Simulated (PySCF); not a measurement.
**NMR shielding calculation of C4H10FNSi**

System: C4H10FNSi.
Method: GIAO wB97X-D/6-311+G(2d,p) NMR shielding, non-relativistic, gas phase (PySCF 2.14.0).

The geometry comes from this level: GFN2-xTB. It belongs to a series of runs on one base structure; here: wB97X-D/6-311+G(2d,p); guess atom. Figures and captions count atoms from 1; the log counts them from 0 in places.

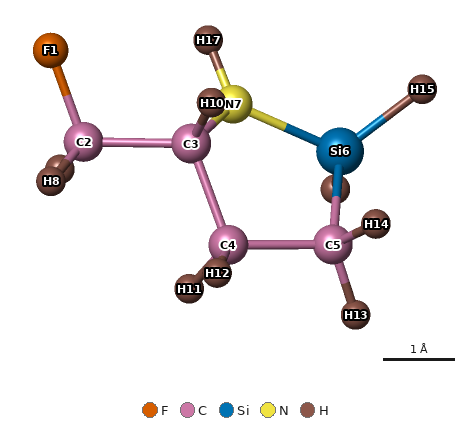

Figure 1. The structure as given in the input (ball-and-stick view, seen at a tilt; atoms are numbered from 1 in the order of the input).

The input
```
{"job": {"kind": "nmr", "xc": "wB97X-D", "basis": "6-311+G(2d,p)", "pop": true, "scf": {"guess": "atom"}}, "charge": 0, "multiplicity": 1}
F      2.955786     0.778477     0.488334
C      2.093925    -0.276150     0.290684
C      0.755736     0.224147    -0.245621
C     -0.143121    -0.940198    -0.667173
C     -1.582238    -0.432263    -0.723251
Si    -1.674659     0.827429     0.699726
N      0.032968     0.939974     0.783971
H      2.580931    -0.950935    -0.420238
H      1.967469    -0.765563     1.261134
H      0.964638     0.875553    -1.109781
H     -0.068134    -1.719498     0.094020
H      0.184300    -1.359437    -1.620059
H     -2.284172    -1.258816    -0.649102
H     -1.766457     0.058045    -1.678962
H     -2.376208     2.053121     0.302867
H     -2.212038     0.290350     1.952445
H      0.564275     1.667794     1.231096
```

The first line tells a small driver script what to run in PySCF; the rest is the geometry in Å.

Machine: 1 CPU thread, shared host.

Command:
```bash
OMP_NUM_THREADS=1 python <driver script> task.json out
```

Output
```
final grid: 133080 points
cycle   1  E = -602.1878278448  dE =  2.586e+00  |g| = 1.275e+00  |ddm| = 3.917e+00
cycle   2  E = -602.1532107964  dE =  3.462e-02  |g| = 1.340e+00  |ddm| = 2.679e+00
cycle   3  E = -602.5499367495  dE = -3.967e-01  |g| = 1.168e-01  |ddm| = 1.862e+00
cycle   4  E = -602.5523905298  dE = -2.454e-03  |g| = 5.610e-02  |ddm| = 1.965e-01
cycle   5  E = -602.5530843214  dE = -6.938e-04  |g| = 1.002e-02  |ddm| = 7.393e-02
cycle   6  E = -602.5531087570  dE = -2.444e-05  |g| = 3.038e-03  |ddm| = 3.050e-02
cycle   7  E = -602.5531111790  dE = -2.422e-06  |g| = 9.201e-04  |ddm| = 8.598e-03
cycle   8  E = -602.5531114141  dE = -2.352e-07  |g| = 3.326e-04  |ddm| = 2.945e-03
cycle   9  E = -602.5531114406  dE = -2.651e-08  |g| = 1.300e-04  |ddm| = 1.012e-03
cycle  10  E = -602.5531114457  dE = -5.097e-09  |g| = 2.299e-05  |ddm| = 5.026e-04
cycle  11  E = -602.5531114460  dE = -3.153e-10  |g| = 6.194e-06  |ddm| = 1.513e-04
converged SCF energy = -602.5531114460

GIAO shielding tensors (ppm)
atom      isotropic    diamagn.    paramagn.     s11        s22        s33       span
  0 F      421.216     460.023     -38.807    384.906    420.344    458.397     73.492
  1 C       95.630     246.659    -151.030     60.432     84.864    141.593     81.161
  2 C      127.063     237.557    -110.494    106.725    133.319    141.144     34.419
  3 C      160.970     237.876     -76.906    141.686    165.357    175.866     34.180
  4 C      179.642     243.582     -63.940    164.193    176.102    198.630     34.438
  5 Si     367.003     876.074    -509.071    325.917    353.702    421.390     95.474
  6 N      229.765     320.891     -91.126    200.239    218.368    270.688     70.449
  7 H       27.425      31.104      -3.680     22.431     29.465     30.378      7.947
  8 H       27.893      31.662      -3.769     23.687     29.470     30.524      6.837
  9 H       28.410      29.792      -1.382     25.176     26.014     34.038      8.862
 10 H       31.039      30.832       0.207     25.762     30.788     36.566     10.804
 11 H       30.248      29.343       0.905     25.148     28.903     36.692     11.544
 12 H       31.005      29.537       1.468     26.365     28.132     38.519     12.154
 13 H       31.082      30.528       0.554     26.583     28.295     38.369     11.786
 14 H       26.841      28.410      -1.569     23.549     24.208     32.766      9.217
 15 H       26.907      28.253      -1.346     23.146     24.405     33.170     10.023
 16 H       31.082      31.789      -0.706     22.223     29.986     41.038     18.814
```

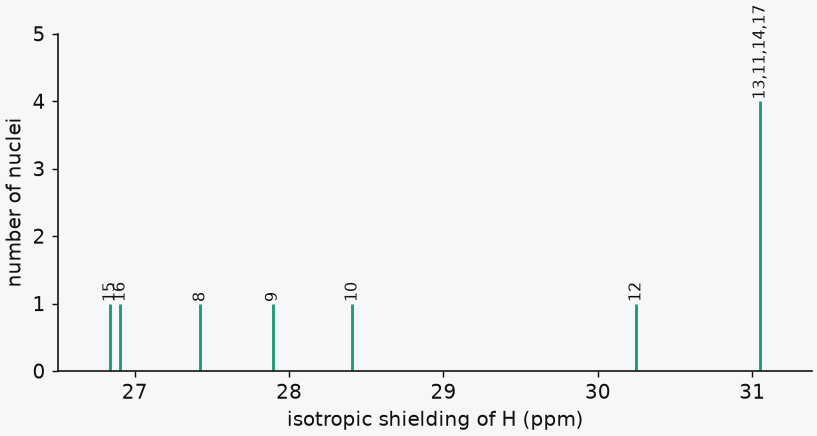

Figure 2. Isotropic shieldings of the hydrogen nuclei in this fixed geometry, labelled by atom number; shielding grows to the right, so chemical shift grows to the left. The least shielded is H15 (26.8 ppm), the most shielded H17 (31.1 ppm).

Summary

```json
{"quantity": "outcome", "value": "converged"}
{"quantity": "total energy", "value": "−602.553111 hartree"}
{"quantity": "HOMO", "value": "−8.64 eV"}
{"quantity": "LUMO", "value": "1.53 eV"}
{"quantity": "dipole moment", "value": "1.56 D"}
{"quantity": "isotropic shielding, F", "value": "421.2 ppm"}
{"quantity": "isotropic shielding, C", "value": "95.6 to 179.6 ppm"}
{"quantity": "isotropic shielding, Si", "value": "367.0 ppm"}
{"quantity": "isotropic shielding, N", "value": "229.8 ppm"}
{"quantity": "isotropic shielding, H", "value": "26.8 to 31.1 ppm"}
{"quantity": "wall time", "value": "54 s"}
{"quantity": "peak memory", "value": "1.2 GiB"}
```

Notes

Settings chosen away from the usual ones: wB97X-D/6-311+G(2d,p); guess atom.

Hardware used: one thread of Arm Neoverse V1. The machine was shared with other jobs.
